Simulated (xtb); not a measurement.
# One shape, several levels: BSiH7O (SMILES [BH3-][OH+][SiH3])

Aim: a comparison of 3 runs (GFN-FF, GFN0-xTB, GFN1-xTB) of BSiH7O. 

The calculation is run with xtb 6.7.1.

7 further runs of the same task are left out: 1 that didn't finish, 6 set aside as unsound or not needed.

## Step 1: The system as given

BSiH7O has 10 atoms, charge 0, and is taken as a singlet. SMILES: `[BH3-][OH+][SiH3]`. The shape was relaxed beforehand at GFN2-xTB.

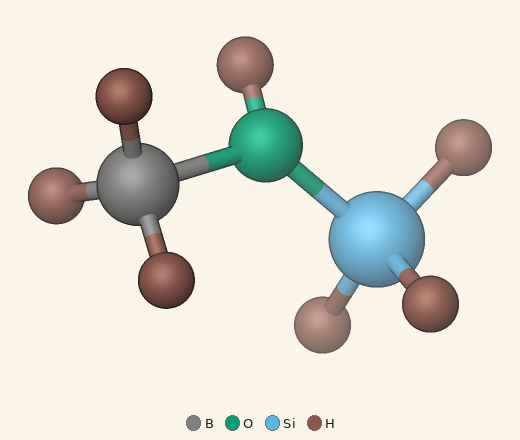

Viewed from a chosen angle; boron grey, oxygen teal, silicon blue, hydrogen brown.

## Step 2: Energy and forces at GFN-FF (run 1)

File input.xyz:

```xyz
10

B     -1.10583     0.73814    -0.72270
O      0.41106     0.16236    -0.36082
Si     0.89075    -0.74339     0.93724
H     -1.57472    -0.09836    -1.42432
H     -0.88770     1.76730    -1.27160
H     -1.63913     0.84182     0.32799
H      0.86592     0.13464    -1.20178
H      0.22910    -2.04544     0.92306
H      0.56419     0.06666     2.09906
H      2.32956    -0.87483     0.69665
```

Run with:

```bash
$ xtb --gff --grad -u 0 -- input.xyz > xtb.out
```

The program printed:

```text
* xtb version 6.7.1
[...]
         ::                     SUMMARY                     ::
         :::::::::::::::::::::::::::::::::::::::::::::::::::::
         :: total energy              -0.956046391738 Eh    ::
         :: gradient norm              0.133826314280 Eh/a0 ::
         ::.................................................::
         :: bond energy               -0.981846257374 Eh    ::
         :: angle energy               0.026412348027 Eh    ::
         :: torsion energy             0.000237644636 Eh    ::
         :: repulsion energy           0.046916762809 Eh    ::
         :: electrostat energy        -0.044329364746 Eh    ::
         :: dispersion energy         -0.003424103399 Eh    ::
         :: HB energy                  0.000000000000 Eh    ::
         :: XB energy                  0.000000000000 Eh    ::
         :: bonded atm energy         -0.000013421692 Eh    ::
         :: external energy            0.000000000000 Eh    ::
         :: add. restraining           0.000000000000 Eh    ::
         :: total charge              -0.000000000000 e     ::
[...]
molecular dipole:
                 x           y           z       tot (Debye)
 q only:        0.018      -0.121      -0.039       0.326
           -------------------------------------------------
          | TOTAL ENERGY               -0.956046391738 Eh   |
          | GRADIENT NORM               0.133826314280 Eh/α |
           -------------------------------------------------
########################################################################
[WARNING] Runtime exception occurred
-1- gfnff_setup: Could not read topology file.
########################################################################
[...]
```

Standard error:

```text
normal termination of xtb
```

Wall time 0.03 s (1 thread of Intel Xeon Platinum 8259CL at 2.50GHz (Skylake/Cascade Lake), shared host).

## Step 3: Energy and forces at GFN0-xTB (run 2)

File geom.xyz:

```xyz
10
start
B     -1.10583     0.73814    -0.72270
O      0.41106     0.16236    -0.36082
Si     0.89075    -0.74339     0.93724
H     -1.57472    -0.09836    -1.42432
H     -0.88770     1.76730    -1.27160
H     -1.63913     0.84182     0.32799
H      0.86592     0.13464    -1.20178
H      0.22910    -2.04544     0.92306
H      0.56419     0.06666     2.09906
H      2.32956    -0.87483     0.69665
```

Run with:

```bash
$ xtb --chrg 0 --grad --gfn 0 -- geom.xyz | tee out.txt
```

The program printed:

```text
* xtb version 6.7.1
[...]
          :  # basis functions                  32          :
[...]
          :  # electrons                        20          :
[...]
 Zeroth order Hamiltonian       ...        0 min,  0.000 sec ( 11.583%)
[...]
         ::                     SUMMARY                     ::
         :::::::::::::::::::::::::::::::::::::::::::::::::::::
         :: total energy             -10.358341175950 Eh    ::
         :: gradient norm              0.048476259853 Eh/a0 ::
         :: HOMO-LUMO gap              5.432997421081 eV    ::
         ::.................................................::
         :: H0 energy                -10.381566707521 Eh    ::
         :: repulsion energy           0.102793155431 Eh    ::
         :: electrostat energy        -0.065154923822 Eh    ::
         :: -> Gsolv                   0.000000000000 Eh    ::
         ::    -> Gsasa                0.000000000000 Eh    ::
         ::    -> Gshift               0.000000000000 Eh    ::
         :: dispersion energy         -0.001853133142 Eh    ::
         :: short-range corr.         -0.012559566896 Eh    ::
         :: add. restraining           0.000000000000 Eh    ::
         :: total charge               0.000000000000 e     ::
         :::::::::::::::::::::::::::::::::::::::::::::::::::::
[...]
        10        2.0000           -0.4299387             -11.6992 (HOMO)
        11                         -0.2302797              -6.2662 (LUMO)
[...]
     #   Z          covCN         q      C6AA      α(0)
     1   5 B        3.497    -0.206    42.810    10.626
     2   8 O        2.267    -0.539    23.498     6.561
     3  14 Si       3.534     0.565   137.033    21.788
     4   1 H        0.932     0.090     1.882     2.145
     5   1 H        0.933     0.095     1.827     2.113
     6   1 H        0.934     0.097     1.814     2.106
     7   1 H        0.807     0.228     0.983     1.557
     8   1 H        0.919    -0.113     6.044     3.845
     9   1 H        0.921    -0.104     5.723     3.741
    10   1 H        0.918    -0.112     5.992     3.829
[...]
          | TOTAL ENERGY              -10.358341175950 Eh   |
          | GRADIENT NORM               0.048476259853 Eh/α |
          | HOMO-LUMO GAP               5.432997421081 eV   |
           -------------------------------------------------
[...]
```

Standard error:

```text
normal termination of xtb
```

Run time: 0.042 s. Hardware: 1 thread of Intel Xeon Platinum 8259CL at 2.50GHz (Skylake/Cascade Lake), shared host.

## Step 4: Energy and forces at GFN1-xTB (run 3)

File detailed.inp:

```
$chrg 0
$spin 0
$end
```

File mol.xyz:

```xyz
10

B     -1.105830     0.738140    -0.722700
O      0.411060     0.162360    -0.360820
Si     0.890750    -0.743390     0.937240
H     -1.574720    -0.098360    -1.424320
H     -0.887700     1.767300    -1.271600
H     -1.639130     0.841820     0.327990
H      0.865920     0.134640    -1.201780
H      0.229100    -2.045440     0.923060
H      0.564190     0.066660     2.099060
H      2.329560    -0.874830     0.696650
```

Run with:

```bash
$ xtb mol.xyz --gfn 1 --grad -I detailed.inp --json > run.log 2> xtb.err
```

The program printed:

```text
* xtb version 6.7.1
[...]
          :  # basis functions                  32          :
[...]
          :  # electrons                        20          :
[...]
          :  Hamiltonian                  GFN1-xTB          :
[...]
          :  net charge                          0          :
          :  unpaired electrons                  0          :
[...]
   *** convergence criteria satisfied after 10 iterations ***
[...]
         ::                     SUMMARY                     ::
         :::::::::::::::::::::::::::::::::::::::::::::::::::::
         :: total energy             -11.751425469328 Eh    ::
         :: gradient norm              0.026597277422 Eh/a0 ::
         :: HOMO-LUMO gap              4.978685019731 eV    ::
         ::.................................................::
         :: SCC energy               -11.847123375650 Eh    ::
         :: -> electrostatic           0.033386463525 Eh    ::
         :: repulsion energy           0.098213035040 Eh    ::
         :: dispersion energy         -0.002515128718 Eh    ::
         :: halogen bond corr.         0.000000000000 Eh    ::
         :: add. restraining           0.000000000000 Eh    ::
         :: total charge               0.000000000000 e     ::
         :::::::::::::::::::::::::::::::::::::::::::::::::::::
[...]
        10        2.0000           -0.4039802             -10.9929 (HOMO)
        11                         -0.2210169              -6.0142 (LUMO)
[...]
     #   Z sym  total        # sym  WBO       # sym  WBO       # sym  WBO
 ---------------------------------------------------------------------------
     1   5 B    3.393 --     4 H    0.963     5 H    0.963     6 H    0.951
                             2 O    0.443
     2   8 O    2.454 --     3 Si   1.183     7 H    0.805     1 B    0.443
     3  14 Si   4.120 --     2 O    1.183     9 H    0.942     8 H    0.941
                            10 H    0.937
     4   1 H    0.987 --     1 B    0.963
     5   1 H    0.990 --     1 B    0.963
     6   1 H    0.988 --     1 B    0.951
     7   1 H    0.869 --     2 O    0.805
     8   1 H    0.992 --     3 Si   0.941
     9   1 H    0.993 --     3 Si   0.942
    10   1 H    0.990 --     3 Si   0.937
 ---------------------------------------------------------------------------
[...]
          | TOTAL ENERGY              -11.751425469328 Eh   |
          | GRADIENT NORM               0.026597277422 Eh/α |
          | HOMO-LUMO GAP               4.978685019731 eV   |
           -------------------------------------------------
[...]
```

Standard error:

```text
normal termination of xtb
```

Wall time 0.042 s (1 thread of Intel Xeon Platinum 8259CL at 2.50GHz (Skylake/Cascade Lake), shared host).

## Step 5: Overview of the runs

| run | level | energy (Eh) | dipole moment (D) | dispersion energy (kJ/mol) | largest force (eV/Å) | wall time |
| --- | --- | --- | --- | --- | --- | --- |
| 1 | GFN-FF | -0.956046 | 0.33 | -8.99 | 4.943 | 0.03 s |
| 2 | GFN0-xTB | -10.358341 | 5.21 | -4.87 | 1.710 | 0.042 s |
| 3 | GFN1-xTB | -11.751425 | 4.56 | -6.60 | 0.746 | 0.042 s |

## Step 6: Summary of results

| quantity | value |
| --- | --- |
| run 3: total energy | -11.75143 Eh |
| run 3: dipole moment | 4.56 D |
| run 3: HOMO energy | -10.99 eV |
| run 3: LUMO energy | -6.01 eV |
| run 3: HOMO–LUMO gap | 4.98 eV |
| run 3: dispersion energy | -6.60 kJ/mol |
| run 3: largest force on an atom | 0.746 eV/Å |

**Reading.** The dipole moment (its size) runs from 0.33 D (GFN-FF) to 5.21 D (GFN0-xTB). Force-field and semi-empirical energies have zeros of their own, so their totals don't compare. All runs together took 0.11 s, the longest 0.042 s.
